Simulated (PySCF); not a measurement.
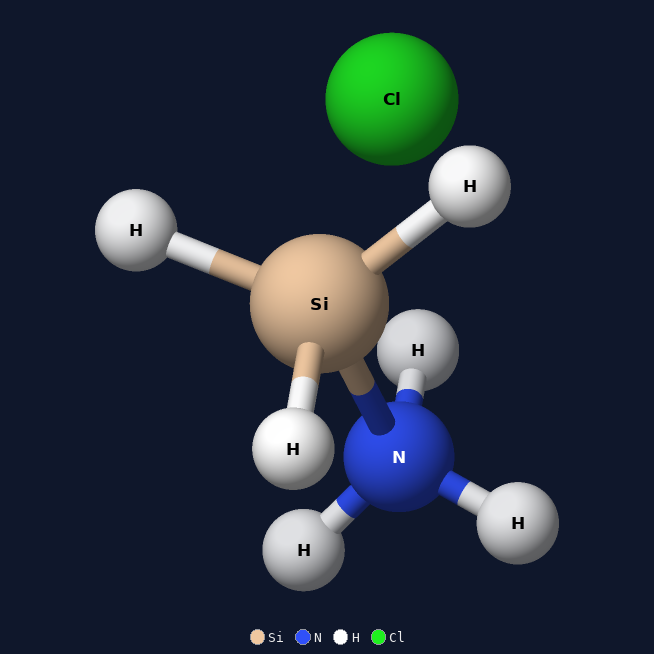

Computed geometry: PBE0-D4/def2-TZVP saddle-point search. Method: RKS B3LYP-D4/def2-TZVPP, density fitting (PySCF 2.14.0).

Predict the main results.

The species is ClH₆NSi.
- dispersion correction: −25.9 kJ/mol

Timing: a run of the B3LYP-D4/def2-TZVPP calculation behind this (9 atoms in its input) took 10 s of wall time on 4 threads of Arm Neoverse V1. The host was shared with other jobs, which can slow a run.
